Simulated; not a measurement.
# Zr3B2Br3: a trial structure relaxed, part 2 of 3

Aim: relax a trial structure of Zr3B2Br3 and see where it ends.

DFT PBE, scalar-relativistic, plane waves, PAW. Earlier steps stand in the parts before.

### 3 Rough relaxation on the coarse mesh

Contents of input.yaml:

```yaml
crystal:
  lattice:
    - [4.66787309, 0.0, 0.0]
    - [0.0, 4.66787309, 0.0]
    - [0.0, 0.0, 4.66787309]
  atoms:
    - { symbol: Zr, position: [0.0, 0.5, 0.5] }
    - { symbol: Zr, position: [0.5, 0.0, 0.5] }
    - { symbol: Zr, position: [0.5, 0.5, 0.0] }
    - { symbol: B, position: [0.0, 0.0, 0.0] }
    - { symbol: B, position: [0.5, 0.5, 0.5] }
    - { symbol: Br, position: [0.5, 0.0, 0.0] }
    - { symbol: Br, position: [0.0, 0.5, 0.0] }
    - { symbol: Br, position: [0.0, 0.0, 0.5] }
basis:
  ecutwfc: 420
kpoints:
  mp_grid: { grid: [4, 4, 4] }
hamiltonian:
  xc: pbe
scf:
  occupations: { method: gaussian, width: 0.1 }
  lower_state_search: "off"
output:
  forces: true
  stress: true
  eigenvalues: true
relax:
  adjacent_minimum: "off"
  f_tol: 0.04
  max_steps: 70
  cell: { stress_tol: 0.4 }
```

Started as:

```sh
dft run input.yaml --threads 1 --pin off --max-ram 2048MiB --backend cpu --events-out ev --progress --plain --runs-dir out
```

The log of the run:

```text
Warning: RAYON_NUM_THREADS=1 ignored (pool sized by the plan → 1); use --threads N
Engine: dft, aarch64-unknown-linux-gnu
Pseudopotentials: kind: paw
Pseudopotential: Zr, paw, valence charge 12, recommended cutoff 420 eV (normal), Zr.paw
Pseudopotential: B, paw, valence charge 3, recommended cutoff 420 eV (normal), B.paw
Pseudopotential: Br, paw, valence charge 7, recommended cutoff 420 eV (normal), Br.paw
Functional definition: PBE
  parameter kappa = 0.804
  parameter beta = 0.06672455060314922
  exchange = pbe_x(kappa = kappa, mu = beta*pi^2/3)
  correlation = pbe_c(beta = beta)
Crystal: 8 atoms, lattice volume = 101.708 Å³
Basis set: ecut = 420 eV, 1935 PW (Γ), exchange–correlation on 64×64×64 points (8 copies of the dense FFT grid, shifted against one another)
Bands: 40, of which v1, the nominal top of the filled ones, is band 32 counted from 1 (31 counted from 0)
Symmetry: 48 space group operations
Space group: Pm-3m (ITA 221), of the structure as read, at distance tolerance 4.7e-5 Å
k-points: 10 of 64
Non-local potential: Zr, projectors of the file, l = 0: 3, l = 1: 2, l = 2: 2, l = 3: 2
Non-local potential: B, projectors of the file, l = 0: 2, l = 1: 2, l = 2: 1
Non-local potential: Br, projectors of the file, l = 0: 2, l = 1: 2, l = 2: 2
PAW form: soft (Blöchl's): semilocal exchange-correlation on the pseudo side does not see the compensation charge
PAW one-centre angular grid: Zr, 590 points (default); XC on 64 Gauss nodes
PAW one-centre angular grid: B, 110 points (default); XC on 64 Gauss nodes
PAW one-centre angular grid: Br, 110 points (default); XC on 64 Gauss nodes
Initial density: superposition of atomic densities (neutral atoms: chi_scale 0, normalization atom), corrected by the library's trained network
Initial wavefunctions: pseudopotential atomic-orbital guess
Functional: x = pbe(κ = 0.804, μ = 0.2195149727645171), c = pbe(β = 0.06672455060314922)
SCF iter   1: F=—  HF=-21200.966939 eV  |F-HF|=—  |Δ(HF+E_count)|=         —  Δρ=1.46e-2  dr2=7.37e-1  ethr=1.77e-3  ⟨swp⟩=7.6  Hψ=1894  notcnv=0
preconditioner: auto → Kerker (q_TF=auto, 2.519 Å⁻¹)  [metal: Δε(μ)=0.107 eV  Ē_g=9.910 eV  σ=0.100 eV  W_gap=0.50  n_scr=26 (ndim 8)  ℏωp=23.0 eV  f_vac=0.000  D(μ)=5.92/eV (n_scr^D=56)]
SCF iter   2: F=—  HF=-21200.904044 eV  |F-HF|=—  |Δ(HF+E_count)|=   6.29e-2  Δρ=6.97e-3  dr2=1.56e-1  ethr=1.17e-3  ⟨swp⟩=1.1  Hψ=486  notcnv=0
SCF iter   3: F=—  HF=-21200.884582 eV  |F-HF|=—  |Δ(HF+E_count)|=   1.95e-2  Δρ=1.12e-3  dr2=1.44e-3  ethr=2.48e-4  ⟨swp⟩=1.9  Hψ=424  notcnv=0  defer=3
SCF iter   4: F=—  HF=-21200.884249 eV  |F-HF|=—  |Δ(HF+E_count)|=   3.33e-4  Δρ=2.49e-4  dr2=7.31e-5  ethr=2.29e-6  ⟨swp⟩=2.6  Hψ=604  notcnv=0  defer=3
SCF iter   5: F=—  HF=-21200.885003 eV  |F-HF|=—  |Δ(HF+E_count)|=   7.54e-4  Δρ=9.12e-5  dr2=1.12e-5  ethr=1.16e-7  ⟨swp⟩=2.5  Hψ=645  notcnv=0  defer=8
SCF iter   6: F=—  HF=-21200.885002 eV  |F-HF|=—  |Δ(HF+E_count)|=   7.79e-7  Δρ=1.09e-5  dr2=1.00e-7  ethr=1.59e-10  ⟨swp⟩=10.5  Hψ=2378  notcnv=0
SCF iter   7: F=-21200.885002 eV  HF=-21200.885002 eV  |F-HF|=5.32e-9  |Δ(HF+E_count)|=   2.81e-9  Δρ=2.54e-6  dr2=9.17e-9  ethr=1.59e-10  ⟨swp⟩=4.0  Hψ=1232  notcnv=0
SCF 1 converged in 7 iterations: F = -21200.885002 eV  dr2 = 9.17e-9
relax step   1: F+E_penalty+E_count = -21200.88500193 eV  Δ(F+E_penalty+E_count) = +0.000e0 eV  max|allowed force component| = 3.175e-29 eV/Å  Δτ_max = 0.0000 Å  P = +88.562 GPa  Ω = 101.708 Å³  (7 SCF iters, dr2 threshold 1.00e-7 eV, accepted)
Crystal: 8 atoms, lattice volume = 117.320 Å³
Basis set: ecut = 420 eV, 2301 PW (Γ), exchange–correlation on 64×64×64 points (8 copies of the dense FFT grid, shifted against one another)
Initial density: handed on by an earlier stage of this run
Initial wavefunctions: those handed on with the density
SCF iter   1: F=—  HF=-21207.416539 eV  |F-HF|=—  |Δ(HF+E_count)|=         —  Δρ=2.26e-2  dr2=2.71e0  ethr=3.10e-3  ⟨swp⟩=8.4  Hψ=1690  notcnv=0
preconditioner: auto → Resta (q_TF=auto, 2.460 Å⁻¹)  ε∞=6.2  [insulator: Δε(μ)=0.110 eV  Ē_g=9.420 eV  σ=0.100 eV  W_gap=0.55  n_scr=26 (ndim 8)  ℏωp=21.4 eV  f_vac=0.000  D(μ)=4.50/eV (n_scr^D=32)  ε∞_Penn≈6.2]
SCF iter   2: F=—  HF=-21206.955731 eV  |F-HF|=—  |Δ(HF+E_count)|=   4.61e-1  Δρ=9.36e-3  dr2=1.42e-1  ethr=3.10e-3  ⟨swp⟩=2.0  Hψ=596  notcnv=0  defer=24
SCF iter   3: F=—  HF=-21206.924214 eV  |F-HF|=—  |Δ(HF+E_count)|=   3.15e-2  Δρ=5.09e-3  dr2=4.17e-2  ethr=2.25e-4  ⟨swp⟩=2.0  Hψ=512  notcnv=0  defer=25
SCF iter   4: F=—  HF=-21206.910613 eV  |F-HF|=—  |Δ(HF+E_count)|=   1.36e-2  Δρ=6.93e-4  dr2=9.71e-4  ethr=6.62e-5  ⟨swp⟩=2.0  Hψ=557  notcnv=0  defer=25
SCF iter   5: F=—  HF=-21206.910551 eV  |F-HF|=—  |Δ(HF+E_count)|=   6.21e-5  Δρ=3.03e-4  dr2=2.20e-4  ethr=1.54e-6  ⟨swp⟩=2.4  Hψ=572  notcnv=0  defer=25
SCF iter   6: F=—  HF=-21206.911656 eV  |F-HF|=—  |Δ(HF+E_count)|=   1.11e-3  Δρ=1.02e-4  dr2=2.29e-5  ethr=3.50e-7  ⟨swp⟩=2.0  Hψ=505  notcnv=0  defer=25
SCF iter   7: F=-21206.911653 eV  HF=-21206.911654 eV  |F-HF|=6.33e-7  |Δ(HF+E_count)|=   2.68e-6  Δρ=1.94e-5  dr2=7.95e-7  ethr=1.27e-9  ⟨swp⟩=9.9  Hψ=2124  notcnv=0
SCF 2 converged in 7 iterations: F = -21206.911653 eV  dr2 = 7.95e-7
relax step   2: F+E_penalty+E_count = -21206.91165306 eV  Δ(F+E_penalty+E_count) = -6.027e0 eV  max|allowed force component| = 5.147e-29 eV/Å  Δτ_max = 0.0000 Å  P = +40.472 GPa  Ω = 117.320 Å³  energy of the carried Pulay correction = -8.967e-3 eV  (7 SCF iters, dr2 threshold 8.00e-7 eV, accepted)
Crystal: 8 atoms, lattice volume = 134.643 Å³
Basis set: ecut = 420 eV, 2601 PW (Γ), exchange–correlation on 64×64×64 points (8 copies of the dense FFT grid, shifted against one another)
SCF iter   1: F=—  HF=-21210.065300 eV  |F-HF|=—  |Δ(HF+E_count)|=         —  Δρ=1.98e-2  dr2=2.57e0  ethr=3.10e-3  ⟨swp⟩=7.7  Hψ=1448  notcnv=0
preconditioner: auto → Kerker (q_TF=auto, 2.404 Å⁻¹)  [metal: Δε(μ)=0.026 eV  Ē_g=8.806 eV  σ=0.100 eV  W_gap=0.14  n_scr=26 (ndim 8)  ℏωp=20.0 eV  f_vac=0.000  D(μ)=5.85/eV (n_scr^D=56)]
SCF iter   2: F=—  HF=-21209.700726 eV  |F-HF|=—  |Δ(HF+E_count)|=   3.65e-1  Δρ=8.40e-3  dr2=3.31e-1  ethr=3.10e-3  ⟨swp⟩=1.7  Hψ=497  notcnv=0  defer=9
preconditioner: auto → Resta (q_TF=auto, 2.404 Å⁻¹)  ε∞=6.2  [insulator: Δε(μ)=0.112 eV  Ē_g=8.743 eV  σ=0.100 eV  W_gap=0.54  n_scr=26 (ndim 8)  ℏωp=20.0 eV  f_vac=0.000  D(μ)=6.12/eV (n_scr^D=56)  ε∞_Penn≈6.2]
SCF iter   3: F=—  HF=-21209.631210 eV  |F-HF|=—  |Δ(HF+E_count)|=   6.95e-2  Δρ=5.02e-3  dr2=5.49e-2  ethr=5.25e-4  ⟨swp⟩=2.0  Hψ=536  notcnv=0  defer=24
SCF iter   4: F=—  HF=-21209.617828 eV  |F-HF|=—  |Δ(HF+E_count)|=   1.34e-2  Δρ=9.58e-4  dr2=2.27e-3  ethr=8.71e-5  ⟨swp⟩=2.0  Hψ=577  notcnv=0  defer=24
SCF iter   5: F=—  HF=-21209.617283 eV  |F-HF|=—  |Δ(HF+E_count)|=   5.45e-4  Δρ=2.07e-4  dr2=8.13e-5  ethr=3.60e-6  ⟨swp⟩=2.0  Hψ=548  notcnv=0  defer=24
SCF iter   6: F=—  HF=-21209.617865 eV  |F-HF|=—  |Δ(HF+E_count)|=   5.81e-4  Δρ=5.55e-5  dr2=5.66e-6  ethr=1.29e-7  ⟨swp⟩=2.3  Hψ=609  notcnv=0  defer=24
SCF iter   7: F=-21209.617865 eV  HF=-21209.617865 eV  |F-HF|=1.49e-8  |Δ(HF+E_count)|=   3.18e-7  Δρ=6.57e-6  dr2=5.38e-8  ethr=1.27e-9  ⟨swp⟩=11.1  Hψ=1931  notcnv=0
SCF 3 converged in 7 iterations: F = -21209.617865 eV  dr2 = 5.38e-8
relax step   3: F+E_penalty+E_count = -21209.61786489 eV  Δ(F+E_penalty+E_count) = -2.706e0 eV  max|allowed force component| = 2.058e-29 eV/Å  Δτ_max = 0.0000 Å  P = +12.819 GPa  Ω = 134.643 Å³  energy of the carried Pulay correction = -1.754e-2 eV  (7 SCF iters, dr2 threshold 8.00e-7 eV, accepted)
[... 11 lines left out ...]
relax step   4: F+E_penalty+E_count = -21210.09990239 eV  Δ(F+E_penalty+E_count) = -4.820e-1 eV  max|allowed force component| = 1.081e-29 eV/Å  Δτ_max = 0.0000 Å  P = +3.535 GPa  Ω = 144.514 Å³  energy of the carried Pulay correction = -2.190e-2 eV  (6 SCF iters, dr2 threshold 8.00e-7 eV, accepted)
[... 11 lines left out ...]
relax step   5: F+E_penalty+E_count = -21210.15062534 eV  Δ(F+E_penalty+E_count) = -5.072e-2 eV  max|allowed force component| = 1.041e-28 eV/Å  Δτ_max = 0.0000 Å  P = -0.110 GPa  Ω = 149.624 Å³  energy of the carried Pulay correction = -2.403e-2 eV  (6 SCF iters, dr2 threshold 8.00e-7 eV, accepted)
[... 12 lines left out ...]
relax step   6: F+E_penalty+E_count = -21210.22100250 eV  Δ(F+E_penalty+E_count) = -7.038e-2 eV  max|allowed force component| = 5.588e-29 eV/Å  Δτ_max = 0.0000 Å  P = +0.412 GPa  Ω = 149.624 Å³  stress off target by 4.12e-1 GPa  SCF on the basis re-selected at this cell (its energy is not comparable with the rows above)  (6 SCF iters)
[... 12 lines left out ...]
relax step   7: F+E_penalty+E_count = -21210.22169131 eV  Δ(F+E_penalty+E_count) = -6.888e-4 eV  max|allowed force component| = 4.921e-29 eV/Å  Δτ_max = 0.0000 Å  P = +0.022 GPa  Ω = 150.259 Å³  energy of the carried Pulay correction = -1.688e-4 eV  (6 SCF iters, dr2 threshold 4.25e-7 eV, accepted)
iter 1 solved again at ethr=1.72e-7 eV; its pass at ethr=3.10e-3 eV (dr2=1.09e-4 eV) is discarded
SCF iter   1: F=—  HF=-21210.221982 eV  |F-HF|=—  |Δ(HF+E_count)|=         —  Δρ=1.55e-5  dr2=1.83e-7  ethr=1.72e-7  ⟨swp⟩=4.2  Hψ=3047  notcnv=0
preconditioner: auto → Kerker (q_TF=auto, 2.360 Å⁻¹)  [metal: Δε(μ)=0.087 eV  Ē_g=8.168 eV  σ=0.100 eV  W_gap=0.44  n_scr=26 (ndim 8)  ℏωp=18.9 eV  f_vac=0.000  D(μ)=6.36/eV (n_scr^D=56)]
SCF iter   2: F=—  HF=-21210.221869 eV  |F-HF|=—  |Δ(HF+E_count)|=   1.12e-4  Δρ=7.08e-6  dr2=1.19e-8  ethr=2.91e-10  ⟨swp⟩=3.0  Hψ=834  notcnv=0
iter 3 did not close the SCF: its close was put off for the readings that it lacked (scf_convergence_deferred on its scf_iter line)
SCF iter   3: F=-21210.221870 eV  HF=-21210.221870 eV  |F-HF|=1.11e-7  |Δ(HF+E_count)|=   1.87e-7  Δρ=4.43e-6  dr2=5.10e-9  ethr=1.90e-11  ⟨swp⟩=2.0  Hψ=634  notcnv=0
iter 4 did not close the SCF: its close was put off for the readings that it lacked (scf_convergence_deferred on its scf_iter line)
SCF iter   4: F=-21210.221870 eV  HF=-21210.221870 eV  |F-HF|=6.55e-11  |Δ(HF+E_count)|=   1.13e-7  Δρ=2.74e-7  dr2=6.77e-11  ethr=8.10e-12  ⟨swp⟩=2.6  Hψ=687  notcnv=0
iter 5 did not close the SCF: its close was put off for the readings that it lacked (scf_convergence_deferred on its scf_iter line)
SCF iter   5: F=-21210.221870 eV  HF=-21210.221870 eV  |F-HF|=3.64e-12  |Δ(HF+E_count)|=  8.37e-11  Δρ=6.94e-8  dr2=7.08e-12  ethr=1.00e-12  ⟨swp⟩=1.0  Hψ=400  notcnv=0
iter 6 did not close the SCF: its close was put off for the readings that it lacked (scf_convergence_deferred on its scf_iter line)
SCF iter   6: F=-21210.221870 eV  HF=-21210.221870 eV  |F-HF|=0.00e0  |Δ(HF+E_count)|=    0.00e0  Δρ=1.56e-8  dr2=3.50e-13  ethr=1.00e-12  ⟨swp⟩=1.0  Hψ=400  notcnv=0
SCF iter   7: F=-21210.221870 eV  HF=-21210.221870 eV  |F-HF|=1.09e-11  |Δ(HF+E_count)|=    0.00e0  Δρ=1.01e-8  dr2=1.34e-13  ethr=1.00e-12  ⟨swp⟩=2.0  Hψ=881  notcnv=0
SCF 8 converged in 7 iterations: F = -21210.221870 eV  dr2 = 1.34e-13
relax step   8: F+E_penalty+E_count = -21210.22186979 eV  Δ(F+E_penalty+E_count) = -1.785e-4 eV  max|allowed force component| = 7.668e-29 eV/Å  Δτ_max = 0.0000 Å  P = +0.022 GPa  Ω = 150.259 Å³  stress off target by 2.18e-2 GPa  SCF on the basis re-selected at this cell (its energy is not comparable with the rows above)  (7 SCF iters)
basis re-selected at this cell: Δ(F+E_penalty+E_count) = -1.785e-4 eV, ΔP = -0.000 GPa vs the last step (what re-selecting the basis moved, of the pressure what is left beyond the Pulay correction that the steps carried, after the strain that the cell walked since its last selection, with what the two solves' SCF thresholds leave and, on support functions, any second-order correction that the steps lacked; it is no measure of the basis error at this ecutwfc). This SCF's stress stands 2.18e-2 GPa from its target on what of the cell is left free (relax.cell.stress_tol is 4.00e-1 GPa) and its largest allowed force component is 7.67e-29 eV/Å (relax.f_tol is 4.00e-2 eV/Å): within both
SCF converged after 7 iterations
Free energy (F): -21210.221870 eV
Harris-Foulkes:  -21210.221870 eV  (|F-HF|=1.09e-11)
Internal energy: -21210.190070 eV  (E = F + TS)
E sigma→0 (E₀):  -21210.205970 eV
Entropy (-TS):   -0.031800 eV (-3.975 meV/atom)
Fermi energy:    12.234206 eV
--- Per-component energies (eV) ---
  E_band       = -309.187203
  E_kinetic    = 1483.366981
  E_local      = -2675.783736  (includes V_loc(G=0)·N_el)
  E_nonlocal   = 480.738241
  E_hartree    = 819.842485
  E_xc         = -1338.865063
  E_vxc        = -955.750988  (∫ρ·V_xc dr)
  E_paw        = -15759.867844  (= ΣΔE_a)
  E_vpaw       = -281.442754  (= ΣTr[D̂ρ^β])
  E_aug_tail   = 0.000071  (compensation charges beyond the density's cutoff)
  E_ewald      = -4219.621206
  E_smearing   = -0.031800  (= −TS)
  E_closure    = -0.000000  (closes the sum)
  Σ components = -21210.221870   (vs F -21210.221870, Δ=0.00e0)
--- Forces (eV/Å), atoms counted from 1 ---
  atom   1  Zr     0.00000000    -0.00000000     0.00000000
  atom   2  Zr    -0.00000000     0.00000000    -0.00000000
  atom   3  Zr     0.00000000     0.00000000     0.00000000
  atom   4  B     -0.00000000    -0.00000000    -0.00000000
  atom   5  B      0.00000000    -0.00000000    -0.00000000
  atom   6  Br    -0.00000000    -0.00000000     0.00000000
  atom   7  Br     0.00000000    -0.00000000     0.00000000
  atom   8  Br    -0.00000000    -0.00000000    -0.00000000
  max |Σ_I F_I| component: 5.97e-29 eV/Å
--- Stress (GPa, compression-positive) ---
        0.021806       0.000000      -0.000000
        0.000000       0.021806      -0.000000
       -0.000000      -0.000000       0.021806
  P = ⅓ Tr σ = 0.0218 GPa (0.218 kbar)
--- Band table (eV; the first three rows and the last of 10) ---
  k-point 0: bands = ["-37.7091", "-37.6885", "-37.6885", "-15.9631", "-15.9631", "-15.9631", "-15.9262", "-15.9262", "-15.9262", "-15.5032", "-15.5032", "-15.5032", "-6.7685", "-6.1898", "-6.1898", "4.5109", "4.5109", "4.5109", "4.9767", "6.1327", "6.1327", "6.1327", "6.6105", "6.6105", "6.6105", "6.6184", "9.8749", "9.8749", "9.8749", "11.8421", "11.8421", "11.8421", "12.2806", "12.2806", "12.3139", "12.3139", "12.3139", "12.4369", "13.8457", "13.8457"]
  k-point 1: bands = ["-37.7064", "-37.6911", "-37.6885", "-15.9714", "-15.9561", "-15.9561", "-15.9402", "-15.9297", "-15.9297", "-15.5114", "-15.5064", "-15.5064", "-6.6206", "-6.2200", "-6.0674", "4.1180", "4.5640", "4.5640", "4.9610", "5.3558", "5.6487", "5.9618", "5.9618", "6.4139", "6.4139", "8.0943", "10.0558", "10.2592", "10.2592", "10.6821", "11.5264", "11.9543", "11.9543", "12.3503", "12.7394", "12.8704", "12.8704", "13.2440", "13.7497", "14.2723"]
  k-point 2: bands = ["-37.7022", "-37.6954", "-37.6885", "-15.9799", "-15.9541", "-15.9444", "-15.9444", "-15.9379", "-15.9379", "-15.5193", "-15.5097", "-15.5097", "-6.3831", "-6.3362", "-5.9399", "3.9817", "4.3083", "4.6296", "4.6296", "4.7192", "5.7730", "5.7730", "5.7952", "6.2675", "6.2675", "9.3269", "9.8527", "10.3507", "10.5041", "10.5041", "11.1054", "12.3472", "12.3472", "12.4215", "12.5305", "12.8002", "13.5433", "13.5573", "13.5573", "13.7237"]
  k-point 9: bands = ["-37.6953", "-37.6953", "-37.6953", "-16.0806", "-16.0806", "-16.0806", "-15.8475", "-15.8475", "-15.8475", "-15.6479", "-15.4520", "-15.4520", "-5.8755", "-5.8755", "-5.8755", "2.1437", "3.8031", "3.8031", "3.8031", "4.8706", "4.8706", "4.8706", "6.5055", "6.8568", "6.8568", "9.3386", "9.3386", "9.3386", "10.5150", "11.5535", "11.5535", "11.5535", "13.5928", "13.5928", "13.7984", "13.7984", "13.7984", "14.4472", "14.4472", "14.4472"]
--- Relaxed structure (6 steps of the walk, 6 accepted, 2 SCFs on fresh bases) ---
  F+E_penalty+E_count = -21210.22186979 eV   max|allowed force component| = 7.668e-29 eV/Å   (the final SCF, on the basis selected at the relaxed cell)
  cell:  # Å, volume = 150.2590 Å³
    - [5.31634873907615, 3.2409789845391446e-33, -5.1358131850326295e-34]
    - [6.322466895558723e-33, 5.316348739076151, 1.79753461476142e-33]
    - [1.5407439555097885e-33, 1.79753461476142e-33, 5.31634873907615]
  atoms:
    - { symbol: Zr, position: [-9.128712235444648e-38, 0.49999999999999994, 0.49999999999999994] }
    - { symbol: Zr, position: [0.49999999999999994, -6.295663673650573e-39, 0.49999999999999994] }
    - { symbol: Zr, position: [0.49999999999999994, 0.49999999999999994, 3.7773981558924165e-39] }
    - { symbol: B, position: [9.338567694583485e-38, -1.3011038111681838e-38, 3.7773981590230266e-39] }
    - { symbol: B, position: [0.49999999999999994, 0.49999999999999994, 0.49999999999999994] }
    - { symbol: Br, position: [0.49999999999999994, 2.7281209015999596e-38, -2.9379763445184154e-39] }
    - { symbol: Br, position: [6.316649152098967e-38, 0.49999999999999994, -9.653350866803154e-39] }
    - { symbol: Br, position: [4.637805519004158e-38, -6.295663570503238e-39, 0.49999999999999994] }
```

Run time: 28 s. Hardware: 1 thread of Arm Neoverse V2, shared host; peak memory 0.4 GiB.

Step by step:

```
step  E - E(step 1) (eV/cell)  largest force component (eV/Å)  pressure (GPa)  volume (Å³)
   1                   0.0000                          0.0000           88.56       101.71
   2                  -6.0267                          0.0000           40.47       117.32
   3                  -8.7329                          0.0000           12.82       134.64
   4                  -9.2149                          0.0000            3.53       144.51
   5                  -9.2656                          0.0000           -0.11       149.62
   6                  -9.3360                          0.0000            0.41       149.62
   7                  -9.3367                          0.0000            0.02       150.26
   8                  -9.3369                          0.0000            0.02       150.26
```

Step 1 is the start. Steps 6, 8 each repeat the geometry before them on a plane-wave basis chosen anew, so the energy can jump there without any move.

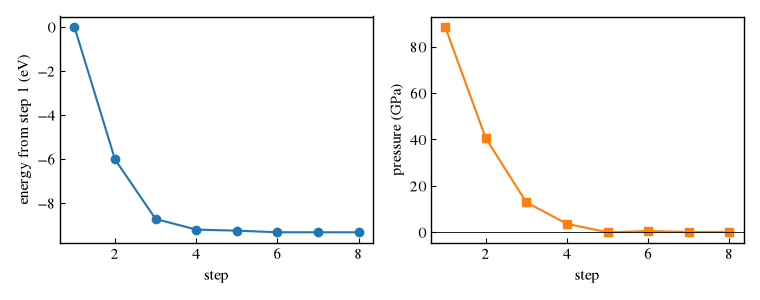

Energy and pressure along the relaxation.

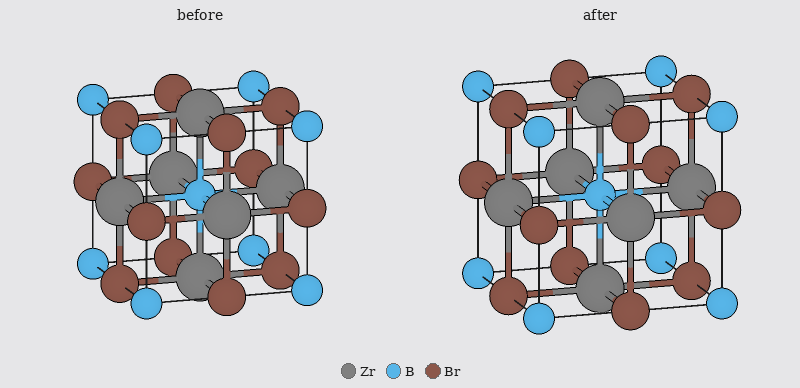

The structure before (left) and after (right) the relaxation, drawn at the same scale.

|  | before | after | change |
| --- | --- | --- | --- |
| a (Å) | 4.668 | 5.316 | +13.9 % |
| b (Å) | 4.668 | 5.316 | +13.9 % |
| c (Å) | 4.668 | 5.316 | +13.9 % |
| volume (Å³/atom) | 12.71 | 18.78 | +47.7 % |
| shortest distance (Å) | 2.334 | 2.658 | +13.9 % |
| space group (0.01 Å) | Pm-3m | Pm-3m | same |

Forces and stress were held to the start's 48 operations: a distortion of lower symmetry was not tested.

### 4 Spin check on a coarse mesh

Contents of input.yaml:

```yaml
crystal:
  lattice:
    - [5.3163487391, 0.0, 0.0]
    - [0.0, 5.3163487391, 0.0]
    - [0.0, 0.0, 5.3163487391]
  atoms:
    - { symbol: Zr, position: [0.0, 0.5, 0.5], spin: 1.0 }
    - { symbol: Zr, position: [0.5, 0.0, 0.5], spin: 1.0 }
    - { symbol: Zr, position: [0.5, 0.5, 0.0], spin: 1.0 }
    - { symbol: B, position: [0.0, 0.0, 0.0] }
    - { symbol: B, position: [0.5, 0.5, 0.5] }
    - { symbol: Br, position: [0.5, 0.0, 0.0] }
    - { symbol: Br, position: [0.0, 0.5, 0.0] }
    - { symbol: Br, position: [0.0, 0.0, 0.5] }
basis:
  ecutwfc: 420
kpoints:
  mp_grid: { grid: [4, 4, 4] }
hamiltonian:
  xc: pbe
scf:
  occupations: { method: gaussian, width: 0.1 }
  lower_state_search: "off"
output:
  forces: true
  stress: true
  eigenvalues: true
  populations: true
magnetization:
  spin_polarized: true
```

Started as:

```sh
dft run input.yaml --threads 1 --pin off --max-ram 2048MiB --backend cpu --events-out ev --progress --plain --runs-dir out
```

The log of the run, cut to the lines that bear on the results:

```text
[...]
SCF converged after 23 iterations
Magnetization: 0.0057 μB (31.5029 up, 31.4971 down)
Absolute magnetization: 0.0061 μB (∫|ρ↑−ρ↓|, with the PAW one-centre terms)
Spin contamination: 0.0000 ħ² per cell (⟨S²⟩ above its minimum at these occupations)
[...]
Free energy (F): -21210.221870 eV
[...]
E sigma→0 (E₀):  -21210.205970 eV
Entropy (-TS):   -0.031800 eV (-3.975 meV/atom)
Fermi energy:    12.234199 eV
[...]
  P = ⅓ Tr σ = 0.0218 GPa (0.218 kbar)
--- Band table (eV; the first three rows and the last of 20) ---
[...]
--- Löwdin populations: 8 sites ---
  site symbol       q [e]    m [muB]
     0     Zr     11.6944     0.0002
     1     Zr     11.6944     0.0002
     2     Zr     11.6944     0.0002
     3      B      3.6689     0.0049
     4      B      3.9151     0.0001
     5     Br      6.6110    -0.0000
     6     Br      6.6110    -0.0000
     7     Br      6.6110    -0.0000
  spilling = 0.007933 (of n_electrons = 63.000000)
```

It took 24 s on 1 thread of Arm Neoverse V2, shared host; peak memory 0.44 GiB.

Per atom:

| atom | Löwdin electrons |
| --- | --- |
| Zr1 | 11.69 |
| Zr2 | 11.69 |
| Zr3 | 11.69 |
| B4 | 3.67 |
| B5 | 3.92 |
| Br6 | 6.61 |
| Br7 | 6.61 |
| Br8 | 6.61 |

The Löwdin counts miss 0.50 of the 63 electrons, which the atomic orbitals do not span, so they are no charges.

The same cell is solved with trial moments on Zr. The largest site moment that stays is 0.00 μB and the cell's total 0.01 μB. The workflow keeps spin only above 0.25 μB on a site, so the next run goes without spin.

(Part 2 of 3 ends here.)
